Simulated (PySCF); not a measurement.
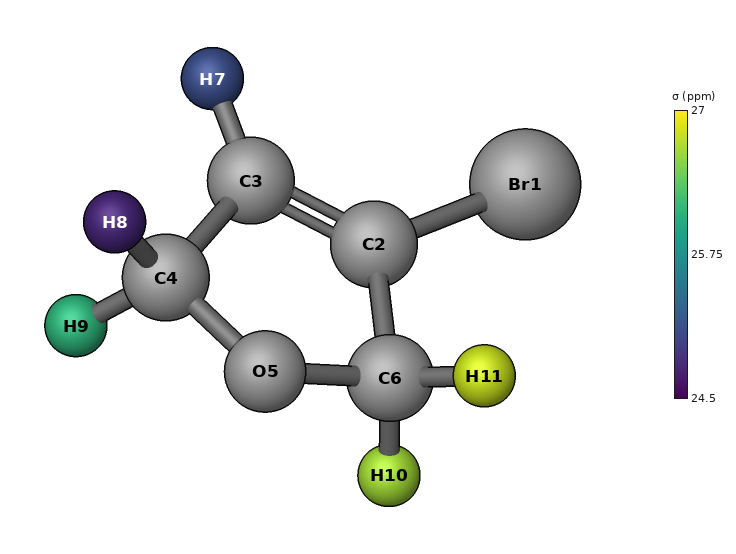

Atoms are coloured by their isotropic NMR shieldings (H only, the others grey). Geometry: a frame of a GFN2-xTB molecular-dynamics simulation, not a minimum. Method: GIAO PBE0/pcSseg-1 NMR shielding, non-relativistic, gas phase (PySCF 2.14.0).

Give the isotropic NMR shieldings of the H atoms atom by atom.

```json
{"atom": "H7", "σ (ppm)": "25.10"}
{"atom": "H8", "σ (ppm)": "24.78"}
{"atom": "H9", "σ (ppm)": "26.13"}
{"atom": "H10", "σ (ppm)": "26.65"}
{"atom": "H11", "σ (ppm)": "26.79"}
```

Timing: the PBE0/pcSseg-1 NMR shielding run behind this (11 atoms in its input) took 43 s of wall time on one thread (processor not recorded).
